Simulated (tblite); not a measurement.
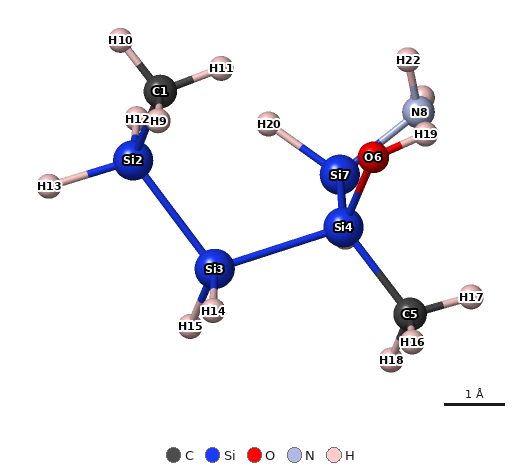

Figure 1. The structure as given in the input (ball-and-stick view, seen at a tilt; atoms are numbered from 1 in the order of the input).

## C2H15NOSi4: geometry relaxation (part 1 of 2)

C2H15NOSi4, computed with GFN2-xTB geometry optimisation, gas phase (tblite 0.8.0).

It belongs to a series of runs on one base structure; here: SiH2 inserted into a C-Si bond.

**The input**
```
{"job": {"kind": "relax", "xc": "GFN2-xTB", "basis": "xTB"}, "charge": 0, "multiplicity": 1}
C      3.247600     0.397500     0.710100
Si     2.259500    -1.131800     1.001800
Si     0.860500    -1.553900    -0.749400
Si    -0.677100     0.176300    -0.910300
C     -1.809400    -0.148800    -2.326600
O      0.074400     1.654600    -1.023200
Si    -1.937500     0.092000     1.055200
N     -2.670900     1.607100     1.335000
H      3.830900     0.326700    -0.209000
H      3.934000     0.584300     1.536900
H      2.589300     1.277400     0.626500
H      1.471100    -1.005700     2.265800
H      3.183100    -2.286800     1.200900
H      1.627300    -1.659400    -2.025800
H      0.119100    -2.825300    -0.549400
H     -1.258600    -0.149000    -3.266900
H     -2.576200     0.631900    -2.403700
H     -2.318800    -1.117500    -2.244100
H     -0.505000     2.437800    -1.031400
H     -1.088000    -0.137500     2.254000
H     -3.020000    -0.911800     0.983300
H     -1.983600     2.258000     1.690300
H     -3.356500     1.511000     2.090000
```

The first line tells a small driver script what to run in tblite; the rest is the geometry in Å.

Run as:
```bash
OMP_NUM_THREADS=1 python <driver script> task.json out
```

**What the program printed**
```
step      E/eV     max force
  0    -703.00514    1.736
  1    -703.14828    0.590
  2    -703.18028    0.373
  3    -703.21536    0.416
  4    -703.24720    0.601
  5    -703.28954    0.618
  6    -703.32519    0.408
  7    -703.35238    0.367
  8    -703.36877    0.242
  9    -703.37986    0.221
 10    -703.38608    0.165
 11    -703.38931    0.128
 12    -703.39240    0.127
 13    -703.39649    0.146
 14    -703.40121    0.205
 15    -703.40585    0.193
 16    -703.40997    0.147
 17    -703.41385    0.153
 18    -703.41810    0.167
 19    -703.42242    0.174
 20    -703.42595    0.138
 21    -703.42879    0.128
 22    -703.43168    0.154
 23    -703.43518    0.154
 24    -703.43928    0.120
 25    -703.44302    0.109
 26    -703.44564    0.094
 27    -703.44774    0.097
 28    -703.45023    0.119
 29    -703.45334    0.138
 30    -703.45641    0.132
 31    -703.45861    0.102
 32    -703.46000    0.104
 33    -703.46120    0.090
 34    -703.46269    0.108
 35    -703.46432    0.117
 36    -703.46558    0.087
 37    -703.46638    0.062
 38    -703.46705    0.075
 39    -703.46768    0.083
 40    -703.46829    0.065
 41    -703.46893    0.071
 42    -703.46965    0.062
 43    -703.47032    0.082
 44    -703.47099    0.067
 45    -703.47155    0.066
 46    -703.47212    0.076
 47    -703.47282    0.070
 48    -703.47367    0.089
 49    -703.47455    0.075
 50    -703.47530    0.058
 51    -703.47587    0.067
 52    -703.47639    0.076
 53    -703.47697    0.074
 54    -703.47763    0.058
 55    -703.47834    0.060
 56    -703.47903    0.075
 57    -703.47962    0.062
 58    -703.48012    0.040
 59    -703.48056    0.043
 60    -703.48095    0.040
 61    -703.48128    0.043
 62    -703.48153    0.033
 63    -703.48172    0.037
 64    -703.48196    0.038
 65    -703.48226    0.050
 66    -703.48258    0.053
 67    -703.48284    0.038
 68    -703.48303    0.039
 69    -703.48323    0.035
 70    -703.48348    0.044
 71    -703.48380    0.058
 72    -703.48411    0.049
 73    -703.48441    0.050
 74    -703.48475    0.048
 75    -703.48525    0.052
 76    -703.48598    0.067
 77    -703.48681    0.057
 78    -703.48745    0.056
 79    -703.48783    0.047
 80    -703.48812    0.038
 81    -703.48844    0.043
 82    -703.48878    0.046
 83    -703.48909    0.042
 84    -703.48932    0.031
 85    -703.48952    0.039
 86    -703.48971    0.051
 87    -703.48995    0.053
 88    -703.49029    0.033
 89    -703.49046    0.031
 90    -703.49062    0.025
 91    -703.49081    0.035
 92    -703.49108    0.039
 93    -703.49138    0.035
 94    -703.49161    0.028
 95    -703.49179    0.031
 96    -703.49204    0.043
 97    -703.49250    0.062
 98    -703.49329    0.073
 99    -703.49417    0.064
100    -703.49479    0.042
101    -703.49510    0.043
102    -703.49535    0.040
103    -703.49568    0.048
104    -703.49615    0.050
105    -703.49664    0.042
106    -703.49693    0.045
107    -703.49728    0.061
108    -703.49770    0.050
109    -703.49847    0.040
110    -703.49884    0.039
111    -703.49906    0.044
112    -703.49948    0.049
113    -703.49991    0.045
114    -703.50029    0.043
115    -703.50063    0.039
116    -703.50089    0.040
117    -703.50116    0.047
118    -703.50157    0.072
119    -703.50218    0.088
120    -703.50294    0.073
121    -703.50376    0.054
122    -703.50460    0.058
123    -703.50558    0.103
124    -703.50680    0.142
125    -703.50563    0.239
126    -703.50889    0.119
127    -703.50965    0.070
128    -703.51097    0.057
129    -703.51164    0.062
130    -703.51256    0.065
131    -703.51327    0.058
132    -703.51366    0.086
133    -703.51432    0.059
134    -703.51514    0.036
135    -703.51574    0.041
136    -703.51620    0.062
137    -703.51676    0.070
138    -703.51740    0.047
139    -703.51806    0.052
140    -703.51838    0.054
141    -703.51878    0.053
142    -703.51916    0.041
143    -703.51992    0.045
144    -703.52039    0.056
145    -703.52104    0.065
146    -703.52158    0.063
147    -703.52205    0.072
148    -703.52260    0.070
149    -703.52305    0.048
150    -703.52352    0.066
151    -703.52393    0.060
152    -703.52482    0.068
153    -703.52580    0.060
154    -703.52612    0.127
155    -703.52657    0.102
156    -703.52737    0.031
157    -703.52763    0.045
158    -703.52806    0.053
159    -703.52841    0.041
160    -703.52890    0.038
161    -703.52940    0.036
162    -703.52978    0.035
163    -703.52995    0.074
164    -703.52995    0.069
165    -703.53038    0.056
166    -703.53056    0.033
167    -703.53079    0.021
168    -703.53088    0.020
169    -703.53096    0.020
170    -703.53107    0.024
171    -703.53118    0.025
172    -703.53130    0.021
173    -703.53143    0.024
174    -703.53155    0.025
175    -703.53169    0.032
176    -703.53184    0.031
177    -703.53198    0.025
178    -703.53209    0.021
179    -703.53220    0.019
180    -703.53234    0.030
181    -703.53254    0.039
182    -703.53279    0.040
183    -703.53302    0.032
184    -703.53323    0.031
185    -703.53343    0.033
186    -703.53355    0.051
187    -703.53387    0.038
188    -703.53412    0.031
189    -703.53441    0.029
190    -703.53457    0.029
191    -703.53476    0.027
192    -703.53495    0.029
193    -703.53512    0.036
194    -703.53528    0.025
195    -703.53543    0.027
196    -703.53556    0.027
197    -703.53567    0.024
198    -703.53578    0.020
199    -703.53587    0.016
200    -703.53596    0.020
201    -703.53605    0.028
202    -703.53616    0.031
203    -703.53634    0.029
204    -703.53659    0.027
205    -703.53678    0.022
206    -703.53689    0.020
207    -703.53698    0.027
208    -703.53708    0.031
209    -703.53720    0.027
210    -703.53733    0.027
211    -703.53743    0.025
212    -703.53752    0.027
213    -703.53761    0.027
214    -703.53771    0.025
215    -703.53782    0.028
216    -703.53793    0.034
217    -703.53805    0.036
218    -703.53819    0.037
219    -703.53833    0.024
220    -703.53849    0.026
221    -703.53866    0.030
222    -703.53884    0.039
223    -703.53900    0.038
224    -703.53913    0.025
225    -703.53920    0.023
226    -703.53927    0.023
227    -703.53935    0.021
228    -703.53953    0.034
229    -703.53969    0.044
230    -703.53987    0.045
231    -703.54001    0.039
232    -703.54017    0.028
233    -703.54038    0.035
234    -703.54063    0.034
235    -703.54085    0.037
236    -703.54101    0.032
237    -703.54116    0.030
238    -703.54133    0.038
239    -703.54148    0.029
240    -703.54163    0.038
241    -703.54178    0.031
242    -703.54195    0.034
243    -703.54217    0.035
244    -703.54242    0.031
245    -703.54259    0.029
246    -703.54272    0.027
247    -703.54286    0.047
248    -703.54306    0.054
249    -703.54329    0.034
250    -703.54352    0.035
251    -703.54371    0.025
252    -703.54387    0.025
253    -703.54408    0.034
254    -703.54428    0.054
255    -703.54461    0.042
256    -703.54492    0.040
257    -703.54525    0.040
258    -703.54545    0.040
259    -703.54576    0.042
260    -703.54599    0.033
261    -703.54617    0.028
262    -703.54630    0.040
263    -703.54644    0.028
264    -703.54665    0.022
265    -703.54678    0.028
266    -703.54694    0.031
267    -703.54705    0.024
268    -703.54715    0.023
269    -703.54725    0.022
270    -703.54733    0.031
271    -703.54739    0.015
272    -703.54744    0.014
273    -703.54748    0.012
274    -703.54752    0.015
275    -703.54758    0.020
276    -703.54765    0.019
277    -703.54775    0.023
278    -703.54788    0.031
279    -703.54804    0.037
280    -703.54823    0.033
281    -703.54842    0.029
282    -703.54856    0.017
283    -703.54865    0.015
284    -703.54872    0.020
285    -703.54879    0.021
286    -703.54886    0.018
287    -703.54891    0.015
288    -703.54895    0.013
289    -703.54898    0.012
290    -703.54901    0.014
291    -703.54904    0.016
292    -703.54908    0.015
293    -703.54911    0.012
294    -703.54913    0.009
```

**Trajectory as extended XYZ (Å, eV, eV/Å), 10 of the 295 frames kept, from step=0 to step=294**
```
23
Properties=species:S:1:pos:R:3:forces:R:3 step=0 energy=-703.00514
C     3.2476    0.3975    0.7101    0.4270   1.2210  -0.0480
Si    2.2595   -1.1318    1.0018   -0.4780  -1.4770   0.6280
Si    0.8605   -1.5539   -0.7494    0.0560   0.2280  -0.5550
Si   -0.6771    0.1763   -0.9103    0.5830   0.0540   1.6340
C    -1.8094   -0.1488   -2.3266   -1.0150  -0.0420  -1.2400
O     0.0744    1.6546   -1.0232   -0.6720   0.2640  -0.0800
Si   -1.9375    0.0920    1.0552    0.7400  -1.1000  -0.4710
N    -2.6709    1.6071    1.3350   -0.8030   0.7490   0.9730
H     3.8309    0.3267   -0.2090   -0.0620   0.0820   0.1620
H     3.9340    0.5843    1.5369    0.0110   0.0800  -0.1600
H     2.5893    1.2774    0.6265    0.3160  -0.3420  -0.0350
H     1.4711   -1.0057    2.2658    0.3190   0.0080  -0.2440
H     3.1831   -2.2868    1.2009   -0.0830   0.3080   0.1100
H     1.6273   -1.6594   -2.0258   -0.1740  -0.2170   0.2380
H     0.1191   -2.8253   -0.5494    0.1680   0.1880  -0.1590
H    -1.2586   -0.1490   -3.2669   -0.1360  -0.0440  -0.0570
H    -2.5762    0.6319   -2.4037    0.0440  -0.2720  -0.0970
H    -2.3188   -1.1175   -2.2441    0.1900   0.3930   0.0020
H    -0.5050    2.4378   -1.0314    0.5800  -0.5910  -0.0340
H    -1.0880   -0.1375    2.2540   -0.0960  -0.3530  -0.1220
H    -3.0200   -0.9118    0.9833    0.1550   0.1810   0.1560
H    -1.9836    2.2580    1.6903   -0.1050   0.3240  -0.1730
H    -3.3565    1.5110    2.0900    0.0360   0.3580  -0.4280
23
Properties=species:S:1:pos:R:3:forces:R:3 step=33 energy=-703.46120
C     3.3425    0.4207    0.7484   -0.0060  -0.0020  -0.0160
Si    2.4033   -1.2135    0.9978    0.0330  -0.0030   0.0600
Si    0.9242   -1.5206   -0.7595    0.0120   0.0270  -0.0120
Si   -0.8057    0.0384   -0.8110   -0.0390  -0.0040   0.0080
C    -1.9154   -0.1050   -2.3725    0.0040  -0.0080   0.0480
O     0.0926    1.4204   -0.9572   -0.0860  -0.0210   0.0150
Si   -2.0996    0.0735    1.1287    0.0190  -0.0310  -0.0530
N    -2.7575    1.6459    1.4354    0.0120   0.0130  -0.0550
H     3.9619    0.3780   -0.1428    0.0100   0.0110  -0.0120
H     3.9913    0.6661    1.5845   -0.0300  -0.0190   0.0060
H     2.6423    1.2407    0.6182    0.0060   0.0180   0.0000
H     1.6916   -1.1110    2.2879    0.0390  -0.0160  -0.0320
H     3.4248   -2.2566    1.2099   -0.0410   0.0140  -0.0150
H     1.6721   -1.5922   -2.0302   -0.0050  -0.0060  -0.0110
H     0.3202   -2.8637   -0.6736    0.0010  -0.0290   0.0080
H    -1.3310   -0.0457   -3.2892   -0.0140   0.0100   0.0580
H    -2.6727    0.6766   -2.4116    0.0280  -0.0040  -0.0060
H    -2.4383   -1.0567   -2.3826    0.0120   0.0020  -0.0030
H    -0.3176    2.2447   -1.2050    0.0200   0.0280   0.0050
H    -1.2601   -0.4118    2.2440    0.0000  -0.0320   0.0600
H    -3.3007   -0.7668    1.1455   -0.0020  -0.0120  -0.0510
H    -2.1185    2.4221    1.4875    0.0160   0.0590  -0.0030
H    -3.4543    1.7436    2.1577    0.0130   0.0030   0.0000
23
Properties=species:S:1:pos:R:3:forces:R:3 step=65 energy=-703.48226
C     3.3738    0.4423    0.7454    0.0050   0.0130   0.0000
Si    2.4859   -1.2247    0.9562   -0.0010   0.0080  -0.0010
Si    0.9527   -1.5198   -0.7517   -0.0370  -0.0160  -0.0290
Si   -0.8127   -0.0027   -0.7314    0.0130  -0.0020  -0.0390
C    -1.9169   -0.1198   -2.2944    0.0030  -0.0050  -0.0030
O     0.0370    1.4134   -0.8416   -0.0090  -0.0080   0.0030
Si   -2.2016    0.0362    1.1268    0.0170  -0.0160   0.0340
N    -2.7176    1.6741    1.3457   -0.0020   0.0150  -0.0110
H     4.0305    0.4327   -0.1201   -0.0040   0.0030   0.0030
H     3.9770    0.6951    1.6125    0.0060  -0.0010  -0.0040
H     2.6539    1.2429    0.5995   -0.0020  -0.0070  -0.0030
H     1.8136   -1.1915    2.2667   -0.0010  -0.0040   0.0250
H     3.5249   -2.2582    1.0920    0.0170  -0.0050  -0.0050
H     1.6367   -1.5579   -2.0598    0.0040   0.0090   0.0070
H     0.3778   -2.8781   -0.6701    0.0080   0.0050   0.0130
H    -1.3312   -0.0320   -3.2067   -0.0110  -0.0020   0.0080
H    -2.6725    0.6642   -2.3099    0.0060  -0.0250  -0.0200
H    -2.4369   -1.0723   -2.3312    0.0070   0.0150  -0.0070
H    -0.3789    2.2158   -1.1458    0.0020  -0.0010   0.0180
H    -1.5330   -0.5241    2.3224    0.0040   0.0000  -0.0060
H    -3.4687   -0.6919    1.0142   -0.0270   0.0030  -0.0140
H    -2.0188    2.3989    1.3156    0.0130   0.0190   0.0190
H    -3.3798    1.8845    2.0758   -0.0120   0.0040   0.0110
23
Properties=species:S:1:pos:R:3:forces:R:3 step=98 energy=-703.49329
C     3.3684    0.4788    0.7339   -0.0050   0.0010  -0.0170
Si    2.5434   -1.2245    0.9218    0.0290   0.0010  -0.0620
Si    0.9367   -1.5246   -0.7256    0.0250  -0.0110   0.0680
Si   -0.8486   -0.0354   -0.7186   -0.0410   0.0060   0.0440
C    -1.8889   -0.1961   -2.3216    0.0000   0.0120  -0.0040
O     0.0007    1.3804   -0.7908    0.0380  -0.0330  -0.0010
Si   -2.3046    0.0645    1.0914   -0.0190   0.0470  -0.0220
N    -2.6173    1.7487    1.3724    0.0310  -0.0050  -0.0010
H     4.0022    0.5162   -0.1476   -0.0050  -0.0040  -0.0040
H     3.9852    0.7357    1.5910   -0.0230  -0.0130  -0.0170
H     2.6130    1.2518    0.6227    0.0140   0.0130   0.0110
H     1.9670   -1.2592    2.2743   -0.0470  -0.0150   0.0540
H     3.6187   -2.2322    0.9513   -0.0030   0.0210  -0.0040
H     1.5903   -1.5657   -2.0472    0.0080  -0.0080  -0.0230
H     0.3825   -2.8889   -0.6062    0.0060   0.0010   0.0010
H    -1.2661   -0.0814   -3.2053   -0.0050  -0.0170  -0.0140
H    -2.6798    0.5488   -2.3809    0.0020   0.0120   0.0130
H    -2.3621   -1.1717   -2.3783    0.0160  -0.0040  -0.0080
H    -0.4442    2.2112   -0.9278   -0.0240   0.0600  -0.0240
H    -1.7687   -0.6272    2.2820    0.0030  -0.0220   0.0100
H    -3.6552   -0.4707    0.8863    0.0050   0.0040  -0.0030
H    -1.8301    2.3630    1.5138   -0.0030  -0.0320  -0.0100
H    -3.3469    2.0056    2.0191   -0.0050  -0.0150   0.0120
```

Run time: the GFN2-xTB geometry optimisation behind this (23 atoms in its input) took 6.7 s of wall time on one thread of Arm Neoverse N1, with a peak memory of 0.19 GiB. The host was shared, so the time is rough.
